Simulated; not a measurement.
## Geometry relaxation of NaVN$_{2}$ (part 1 of 2)

System: NaVN$_{2}$ (P4/mmm, 4 atoms in the cell).
Method: DFT PBE, scalar-relativistic, plane waves, PAW, spin-polarised.

The structure was made by a generator, so it may or may not be a known phase. Figures and captions count atoms from 1; the log counts them from 0 in places.

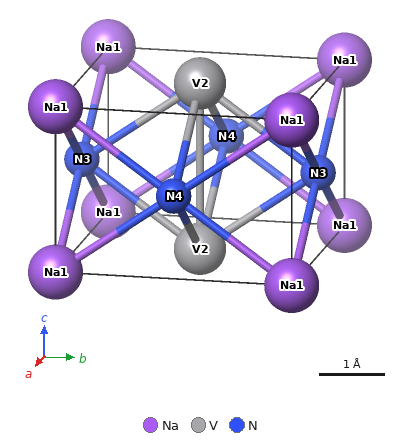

The starting structure (ball-and-stick view of the cell of the calculation, seen slightly off an axis; atoms are numbered from 1 in the order of the input). An atom can appear more than once, as a periodic image.

**Key numbers**

| quantity | value |
| --- | --- |
| outcome | converged |
| space group (tolerance 0.01 Å) | P4/mmm (123) |
| electrons treated | 32 |
| free energy | −5164.3109 eV |
| Fermi energy | 12.109 eV |
| gap on the k-point mesh | none (metallic) |
| net moment of the cell | −0.08 μB |
| integrated absolute moment | 1.59 μB |
| pressure | −0.01 GPa |
| final volume | 37.04 Å³ |
| largest force (length of the vector) at the end | under 0.001 eV/Å |
| final cell | a = 3.744 Å, b = 3.744 Å, c = 2.642 Å, α = 90.00°, β = 90.00°, γ = 90.00° |
| hardware | 1 thread of Intel Xeon (Granite Rapids), 64 GiB of memory available, shared host |
| wall time | 66 s |
| peak memory | 0.67 GiB |

**The input**
```yaml
crystal:
  lattice:
    - [3.7460512071, 0.0, 0.0]
    - [0.0, 3.7460512071, 0.0]
    - [0.0, 0.0, 2.6464758564]
  atoms:
    - { symbol: Na, position: [0.0, 0.0, 0.0] }
    - { symbol: V, position: [0.5, 0.5, 0.0], spin: 0.8 }
    - { symbol: "N", position: [0.5, 0.0, 0.5], spin: -0.49 }
    - { symbol: "N", position: [0.0, 0.5, 0.5], spin: -0.49 }
basis:
  ecutwfc: 420
kpoints:
  mp_grid: { grid: [12, 12, 18] }
hamiltonian:
  xc: pbe
scf:
  occupations: { method: gaussian, width: 0.1 }
output:
  forces: true
  stress: true
  eigenvalues: true
  populations: true
  write_density: true
  write_potential: true
  elf: true
  volumetric_format: npy
magnetization:
  spin_polarized: true
relax:
  adjacent_minimum: "off"
  f_tol: 0.01
  max_steps: 80
  cell: { stress_tol: 0.05 }
```

Launched with:
```bash
dft run input.yaml --threads 1 --pin off --max-ram 2560MiB --backend cpu --events-out ev --progress --plain --runs-dir out
```

**Output**
```
Engine: dft, x86_64-unknown-linux-gnu
Pseudopotentials: kind: paw
Pseudopotential: Na, paw, valence charge 9, recommended cutoff 420 eV (normal), Na.paw
Pseudopotential: V, paw, valence charge 13, recommended cutoff 420 eV (normal), V.paw
Pseudopotential: N, paw, valence charge 5, recommended cutoff 420 eV (normal), N.paw
Functional definition: PBE
  parameter kappa = 0.804
  parameter beta = 0.06672455060314922
  exchange = pbe_x(kappa = kappa, mu = beta*pi^2/3)
  correlation = pbe_c(beta = beta)
Crystal: 4 atoms, lattice volume = 37.138 Å³
Basis set: ecut = 420 eV, 737 PW (Γ), exchange–correlation on 54×54×36 points (8 copies of the dense FFT grid, shifted against one another)
Bands: 21, of which v1, the nominal top of the filled ones, is band 16 counted from 1 (15 counted from 0)
Symmetry: 16 space group operations
Space group: P4/mmm (ITA 123), of the structure as read, at distance tolerance 3.3e-5 Å
Magnetic group: BNS 123.339 (UNI 999), of the structure as read, at distance tolerance 3.3e-5 Å
k-points: 280 of 2592
Non-local potential: Na, projectors of the file, l = 0: 3, l = 1: 2, l = 2: 1
Non-local potential: V, projectors of the file, l = 0: 3, l = 1: 2, l = 2: 3, l = 3: 1
Non-local potential: N, projectors of the file, l = 0: 2, l = 1: 2, l = 2: 1
PAW form: soft (Blöchl's): semilocal exchange-correlation on the pseudo side does not see the compensation charge
PAW one-centre angular grid: Na, 110 points (default); XC on 64 Gauss nodes
PAW one-centre angular grid: V, 590 points (default); XC on 64 Gauss nodes
PAW one-centre angular grid: N, 110 points (default); XC on 64 Gauss nodes
Initial density: superposition of atomic densities (chi_scale 0.1, normalization cell, long waves kept (reshape's long-wave potential 0.00 eV rms))
Starting moments: Σ|m| = 1.78 μB on 3 of 4 sites
Initial wavefunctions: pseudopotential atomic-orbital guess
Functional: x = pbe(κ = 0.804, μ = 0.2195149727645171), c = pbe(β = 0.06672455060314922)
iter 1 solved again at ethr=2.43e-3 eV; its pass at ethr=3.10e-3 eV (dr2=7.76e-1 eV) is discarded
SCF iter   1: F=—  HF=-5160.955627 eV  |F-HF|=—  |Δ(HF+E_count)|=         —  Δρ=3.35e-2 (↑2.99e-2 ↓3.35e-2)  dr2=7.77e-1  dr2_m=4.45e-2  M=0.121 μB ∫|m|=1.291 μB  β_m=0.30  ethr=2.43e-3  ⟨swp⟩=1.0  Hψ=59069  notcnv=0
Mixer restart at iter 1: flushing history
preconditioner: auto → Kerker (q_TF=auto, 2.661 Å⁻¹)  [metal: Δε(μ)=0.005 eV  Ē_g=13.445 eV  σ=0.100 eV  W_gap=0.03  n_scr=10 (ndim 8)  ℏωp=28.6 eV  f_vac=0.000  D(μ)=2.64/eV (n_scr^D=30)]
spin=Collinear: Kerker preconditioning applied to the charge; magnetization (m = ρ↑ − ρ↓) channel mixes plain (no charge-response kernel on spin).
SCF iter   2: F=—  HF=-5162.374939 eV  |F-HF|=—  |Δ(HF+E_count)|=    1.42e0  Δρ=2.09e-2 (↑1.98e-2 ↓2.09e-2)  dr2=2.77e-1  dr2_m=2.69e-2  M=0.117 μB ∫|m|=1.293 μB  β_m=0.52  ethr=2.43e-3  ⟨swp⟩=2.0  Hψ=14311  notcnv=0  defer=1
SCF iter   3: F=—  HF=-5164.086050 eV  |F-HF|=—  |Δ(HF+E_count)|=         —  Δρ=1.08e-2 (↑1.08e-2 ↓6.83e-3)  dr2=9.63e-2  dr2_m=8.57e-3  M=0.093 μB ∫|m|=1.223 μB  β_m=0.52  ethr=8.67e-4  ⟨swp⟩=2.0  Hψ=23671  notcnv=0  defer=58
Mixer restart at iter 3: flushing history
SCF iter   4: F=—  HF=-5164.259105 eV  |F-HF|=—  |Δ(HF+E_count)|=   1.73e-1  Δρ=6.12e-3 (↑6.08e-3 ↓6.12e-3)  dr2=5.68e-2  dr2_m=3.20e-3  M=0.054 μB ∫|m|=1.288 μB  β_m=0.76  ethr=3.01e-4  ⟨swp⟩=2.2  Hψ=17340  notcnv=0  defer=118
SCF iter   5: F=—  HF=-5164.303157 eV  |F-HF|=—  |Δ(HF+E_count)|=   4.41e-2  Δρ=5.03e-3 (↑5.03e-3 ↓3.25e-3)  dr2=3.39e-3  dr2_m=4.89e-3  M=-0.024 μB ∫|m|=1.460 μB  β_m=0.88  ethr=1.77e-4  ⟨swp⟩=2.1  Hψ=20954  notcnv=0  defer=145
SCF iter   6: F=—  HF=-5164.310578 eV  |F-HF|=—  |Δ(HF+E_count)|=   7.42e-3  Δρ=2.48e-3 (↑2.35e-3 ↓2.48e-3)  dr2=3.61e-4  dr2_m=1.90e-3  M=-0.037 μB ∫|m|=1.513 μB  β_m=0.94  ethr=1.06e-5  ⟨swp⟩=2.0  Hψ=24211  notcnv=0  defer=197
SCF iter   7: F=—  HF=-5164.310448 eV  |F-HF|=—  |Δ(HF+E_count)|=   1.30e-4  Δρ=1.07e-3 (↑6.15e-4 ↓1.07e-3)  dr2=3.33e-4  dr2_m=1.86e-4  M=-0.062 μB ∫|m|=1.574 μB  β_m=0.97  ethr=1.13e-6  ⟨swp⟩=2.1  Hψ=21077  notcnv=0  defer=197
SCF iter   8: F=—  HF=-5164.310726 eV  |F-HF|=—  |Δ(HF+E_count)|=   2.78e-4  Δρ=4.14e-4 (↑1.78e-4 ↓4.14e-4)  dr2=3.20e-5  dr2_m=2.64e-5  M=-0.071 μB ∫|m|=1.597 μB  β_m=0.98  ethr=1.04e-6  ⟨swp⟩=2.1  Hψ=16867  notcnv=0  defer=195
SCF iter   9: F=—  HF=-5164.310728 eV  |F-HF|=—  |Δ(HF+E_count)|=   2.09e-6  Δρ=1.08e-4 (↑7.90e-5 ↓1.08e-4)  dr2=1.42e-6  dr2_m=2.75e-6  M=-0.074 μB ∫|m|=1.605 μB  β_m=0.99  ethr=1.00e-7  ⟨swp⟩=2.0  Hψ=20007  notcnv=0  defer=195
SCF iter  10: F=—  HF=-5164.310728 eV  |F-HF|=—  |Δ(HF+E_count)|=   1.03e-7  Δρ=2.03e-5 (↑2.01e-5 ↓2.03e-5)  dr2=2.64e-7  dr2_m=5.54e-8  M=-0.075 μB ∫|m|=1.608 μB  β_m=0.99  ethr=4.42e-9  ⟨swp⟩=2.1  Hψ=20268  notcnv=0  defer=195
SCF iter  11: F=—  HF=-5164.310728 eV  |F-HF|=—  |Δ(HF+E_count)|=   6.63e-8  Δρ=5.95e-6 (↑5.95e-6 ↓3.51e-6)  dr2=2.94e-8  dr2_m=2.95e-9  M=-0.075 μB ∫|m|=1.608 μB  β_m=1.00  ethr=8.24e-10  ⟨swp⟩=2.0  Hψ=19504  notcnv=0  defer=195
SCF iter  12: F=—  HF=-5164.310728 eV  |F-HF|=—  |Δ(HF+E_count)|=   4.36e-9  Δρ=2.55e-6 (↑2.55e-6 ↓1.98e-6)  dr2=2.35e-9  dr2_m=9.80e-10  M=-0.075 μB ∫|m|=1.608 μB  β_m=1.00  ethr=9.19e-11  ⟨swp⟩=2.1  Hψ=17669  notcnv=0  defer=195
SCF iter  13: F=-5164.310728 eV  HF=-5164.310728 eV  |F-HF|=8.72e-8  |Δ(HF+E_count)|=   7.15e-9  Δρ=8.05e-6 (↑8.05e-6 ↓5.70e-6)  dr2=9.35e-8  dr2_m=9.82e-10  M=-0.075 μB ∫|m|=1.608 μB  ethr=7.33e-12  ⟨swp⟩=5.6  Hψ=59080  notcnv=0
SCF 1 converged in 13 iterations: F = -5164.310728 eV  dr2 = 9.35e-8
  greatest PAW one-centre occupation: 1.000 electrons in one spin orbital (limit 2), on the Na atom at site 0 (counted from 0), in its partial waves of l = 1
relax step   1: F+E_penalty+E_count = -5164.31072755 eV  Δ(F+E_penalty+E_count) = +0.000e0 eV  max|allowed force component| = 7.396e-29 eV/Å  Δτ_max = 0.0000 Å  P = -0.434 GPa  Ω = 37.138 Å³  (13 SCF iters, dr2 threshold 1.00e-7 eV, accepted)
Crystal: 4 atoms, lattice volume = 37.087 Å³
Initial density: handed on by an earlier stage of this run
Starting moments: Σ|m| = 1.78 μB on 3 of 4 sites; this step starts from the density that it was given
Initial wavefunctions: those handed on with the density
iter 1 solved again at ethr=9.49e-8 eV; its pass at ethr=3.10e-3 eV (dr2=3.04e-5 eV) is discarded
SCF iter   1: F=—  HF=-5164.310992 eV  |F-HF|=—  |Δ(HF+E_count)|=         —  Δρ=3.41e-4 (↑3.41e-4 ↓1.49e-4)  dr2=3.23e-5  dr2_m=1.58e-5  M=-0.076 μB ∫|m|=1.601 μB  β_m=0.65  ethr=9.49e-8  ⟨swp⟩=2.0  Hψ=56448  notcnv=0
preconditioner: auto → none  [metal: Δε(μ)=0.002 eV  Ē_g=11.782 eV  σ=0.100 eV  W_gap=0.01  n_scr=4 (ndim 8)  ℏωp=28.6 eV  f_vac=0.000  D(μ)=2.38/eV (n_scr^D=30)]
SCF iter   2: F=—  HF=-5164.311003 eV  |F-HF|=—  |Δ(HF+E_count)|=   1.06e-5  Δρ=1.70e-4 (↑6.47e-5 ↓1.70e-4)  dr2=1.84e-5  dr2_m=1.22e-6  M=-0.076 μB ∫|m|=1.602 μB  β_m=0.41  ethr=9.49e-8  ⟨swp⟩=2.0  Hψ=20807  notcnv=0
SCF iter   3: F=—  HF=-5164.311005 eV  |F-HF|=—  |Δ(HF+E_count)|=   2.09e-6  Δρ=8.67e-5 (↑7.21e-5 ↓8.67e-5)  dr2=4.44e-7  dr2_m=1.96e-6  M=-0.076 μB ∫|m|=1.601 μB  β_m=0.63  ethr=5.75e-8  ⟨swp⟩=2.1  Hψ=18136  notcnv=0
SCF iter   4: F=—  HF=-5164.311009 eV  |F-HF|=—  |Δ(HF+E_count)|=   4.35e-6  Δρ=2.36e-5 (↑7.78e-6 ↓2.36e-5)  dr2=2.06e-7  dr2_m=7.29e-8  M=-0.076 μB ∫|m|=1.601 μB  β_m=0.76  ethr=1.39e-9  ⟨swp⟩=2.1  Hψ=20442  notcnv=0
SCF iter   5: F=—  HF=-5164.311010 eV  |F-HF|=—  |Δ(HF+E_count)|=   5.96e-7  Δρ=5.99e-6 (↑3.71e-6 ↓5.99e-6)  dr2=1.78e-8  dr2_m=4.30e-9  M=-0.077 μB ∫|m|=1.600 μB  β_m=0.74  ethr=6.44e-10  ⟨swp⟩=2.1  Hψ=20846  notcnv=0
SCF iter   6: F=-5164.311010 eV  HF=-5164.311010 eV  |F-HF|=1.60e-7  |Δ(HF+E_count)|=   5.68e-8  Δρ=1.09e-5 (↑1.09e-5 ↓7.88e-6)  dr2=1.72e-7  dr2_m=2.61e-9  M=-0.077 μB ∫|m|=1.600 μB  ethr=5.56e-11  ⟨swp⟩=4.9  Hψ=59109  notcnv=0
SCF 2 converged in 6 iterations: F = -5164.311010 eV  dr2 = 1.72e-7
relax step   2: F+E_penalty+E_count = -5164.31100994 eV  Δ(F+E_penalty+E_count) = -2.824e-4 eV  max|allowed force component| = 3.244e-29 eV/Å  Δτ_max = 0.0000 Å  P = -0.202 GPa  Ω = 37.087 Å³  energy of the carried Pulay correction = +1.565e-4 eV  (6 SCF iters, dr2 threshold 4.00e-7 eV, accepted)
Crystal: 4 atoms, lattice volume = 37.042 Å³
iter 1 solved again at ethr=5.08e-8 eV; its pass at ethr=3.10e-3 eV (dr2=1.63e-5 eV) is discarded
SCF iter   1: F=—  HF=-5164.311162 eV  |F-HF|=—  |Δ(HF+E_count)|=         —  Δρ=2.45e-4 (↑2.45e-4 ↓8.24e-5)  dr2=1.72e-5  dr2_m=7.88e-6  M=-0.077 μB ∫|m|=1.595 μB  β_m=0.65  ethr=5.08e-8  ⟨swp⟩=2.6  Hψ=56475  notcnv=0
preconditioner: auto → none  [metal: Δε(μ)=0.004 eV  Ē_g=11.785 eV  σ=0.100 eV  W_gap=0.02  n_scr=4 (ndim 8)  ℏωp=28.6 eV  f_vac=0.000  D(μ)=2.37/eV (n_scr^D=30)]
SCF iter   2: F=—  HF=-5164.311170 eV  |F-HF|=—  |Δ(HF+E_count)|=   8.61e-6  Δρ=1.30e-4 (↑4.68e-5 ↓1.30e-4)  dr2=1.00e-5  dr2_m=7.93e-7  M=-0.076 μB ∫|m|=1.595 μB  β_m=0.39  ethr=5.08e-8  ⟨swp⟩=2.0  Hψ=20806  notcnv=0
SCF iter   3: F=—  HF=-5164.311171 eV  |F-HF|=—  |Δ(HF+E_count)|=   5.01e-7  Δρ=6.34e-5 (↑4.57e-5 ↓6.34e-5)  dr2=2.17e-7  dr2_m=9.76e-7  M=-0.077 μB ∫|m|=1.595 μB  β_m=0.68  ethr=3.13e-8  ⟨swp⟩=2.1  Hψ=16833  notcnv=0
SCF iter   4: F=—  HF=-5164.311173 eV  |F-HF|=—  |Δ(HF+E_count)|=   2.76e-6  Δρ=1.19e-5 (↑5.95e-6 ↓1.19e-5)  dr2=5.80e-8  dr2_m=2.06e-8  M=-0.077 μB ∫|m|=1.594 μB  β_m=0.82  ethr=6.79e-10  ⟨swp⟩=2.3  Hψ=21038  notcnv=0
SCF iter   5: F=—  HF=-5164.311174 eV  |F-HF|=—  |Δ(HF+E_count)|=   2.17e-7  Δρ=4.77e-6 (↑2.05e-6 ↓4.77e-6)  dr2=9.96e-9  dr2_m=2.14e-9  M=-0.077 μB ∫|m|=1.594 μB  β_m=0.76  ethr=1.81e-10  ⟨swp⟩=2.1  Hψ=20879  notcnv=0
SCF iter   6: F=-5164.311174 eV  HF=-5164.311174 eV  |F-HF|=4.82e-8  |Δ(HF+E_count)|=   2.02e-8  Δρ=5.95e-6 (↑5.95e-6 ↓4.48e-6)  dr2=5.19e-8  dr2_m=9.35e-10  M=-0.077 μB ∫|m|=1.594 μB  ethr=3.11e-11  ⟨swp⟩=4.6  Hψ=59282  notcnv=0
SCF 3 converged in 6 iterations: F = -5164.311174 eV  dr2 = 5.19e-8
relax step   3: F+E_penalty+E_count = -5164.31117363 eV  Δ(F+E_penalty+E_count) = -1.637e-4 eV  max|allowed force component| = 1.487e-28 eV/Å  Δτ_max = 0.0000 Å  P = -0.001 GPa  Ω = 37.042 Å³  energy of the carried Pulay correction = +2.910e-4 eV  (6 SCF iters, dr2 threshold 1.32e-7 eV, accepted)
Initial wavefunctions: pseudopotential atomic-orbital guess (no wavefunctions were taken with the density)
iter 1 solved again at ethr=8.71e-9 eV; its pass at ethr=3.10e-3 eV (dr2=2.79e-6 eV) is discarded
SCF iter   1: F=—  HF=-5164.310900 eV  |F-HF|=—  |Δ(HF+E_count)|=         —  Δρ=1.07e-5 (↑7.84e-6 ↓1.07e-5)  dr2=5.70e-8  dr2_m=5.06e-9  M=-0.076 μB ∫|m|=1.594 μB  β_m=0.65  ethr=8.71e-9  ⟨swp⟩=3.5  Hψ=80117  notcnv=0
preconditioner: auto → none  [metal: Δε(μ)=0.003 eV  Ē_g=11.782 eV  σ=0.100 eV  W_gap=0.02  n_scr=4 (ndim 8)  ℏωp=28.6 eV  f_vac=0.000  D(μ)=2.37/eV (n_scr^D=30)]
SCF iter   2: F=—  HF=-5164.310900 eV  |F-HF|=—  |Δ(HF+E_count)|=   5.41e-8  Δρ=7.48e-6 (↑7.48e-6 ↓4.68e-6)  dr2=4.79e-8  dr2_m=1.20e-9  M=-0.076 μB ∫|m|=1.594 μB  β_m=0.35  ethr=1.78e-10  ⟨swp⟩=2.0  Hψ=20842  notcnv=0
SCF iter   3: F=—  HF=-5164.310901 eV  |F-HF|=—  |Δ(HF+E_count)|=   1.93e-8  Δρ=3.05e-6 (↑3.00e-6 ↓3.05e-6)  dr2=1.92e-9  dr2_m=6.66e-10  M=-0.076 μB ∫|m|=1.594 μB  β_m=0.67  ethr=1.50e-10  ⟨swp⟩=2.0  Hψ=16183  notcnv=0
SCF iter   4: F=—  HF=-5164.310901 eV  |F-HF|=—  |Δ(HF+E_count)|=   4.12e-8  Δρ=6.31e-7 (↑6.31e-7 ↓4.42e-7)  dr2=5.04e-10  dr2_m=1.33e-11  M=-0.076 μB ∫|m|=1.594 μB  β_m=0.83  ethr=6.00e-12  ⟨swp⟩=2.0  Hψ=19837  notcnv=0
SCF iter   5: F=—  HF=-5164.310901 eV  |F-HF|=—  |Δ(HF+E_count)|=   1.09e-9  Δρ=3.49e-7 (↑2.61e-7 ↓3.49e-7)  dr2=1.66e-10  dr2_m=2.33e-12  M=-0.076 μB ∫|m|=1.594 μB  β_m=0.79  ethr=1.58e-12  ⟨swp⟩=2.0  Hψ=20705  notcnv=0
SCF iter   6: F=—  HF=-5164.310901 eV  |F-HF|=—  |Δ(HF+E_count)|=  3.03e-10  Δρ=1.45e-7 (↑1.45e-7 ↓9.63e-8)  dr2=2.73e-11  dr2_m=5.28e-13  M=-0.076 μB ∫|m|=1.594 μB  β_m=0.74  ethr=1.00e-12  ⟨swp⟩=2.0  Hψ=16172  notcnv=0
SCF iter   7: F=—  HF=-5164.310901 eV  |F-HF|=—  |Δ(HF+E_count)|=  5.28e-11  Δρ=3.55e-8 (↑3.55e-8 ↓3.12e-8)  dr2=1.50e-12  dr2_m=5.45e-14  M=-0.076 μB ∫|m|=1.594 μB  β_m=0.84  ethr=1.00e-12  ⟨swp⟩=1.8  Hψ=13091  notcnv=0
SCF iter   8: F=-5164.310901 eV  HF=-5164.310901 eV  |F-HF|=4.55e-12  |Δ(HF+E_count)|=  2.73e-12  Δρ=6.14e-8 (↑6.14e-8 ↓4.35e-8)  dr2=5.63e-12  dr2_m=5.79e-14  M=-0.076 μB ∫|m|=1.594 μB  ethr=1.00e-12  ⟨swp⟩=3.3  Hψ=39755  notcnv=0
SCF 4 converged in 8 iterations: F = -5164.310901 eV  dr2 = 5.63e-12
relax step   4: F+E_penalty+E_count = -5164.31090055 eV  Δ(F+E_penalty+E_count) = +2.731e-4 eV  max|allowed force component| = 1.495e-28 eV/Å  Δτ_max = 0.0000 Å  P = -0.014 GPa  Ω = 37.042 Å³  stress off target by 1.68e-2 GPa  SCF on the basis re-selected at this cell (its energy is not comparable with the rows above)  (8 SCF iters)
```
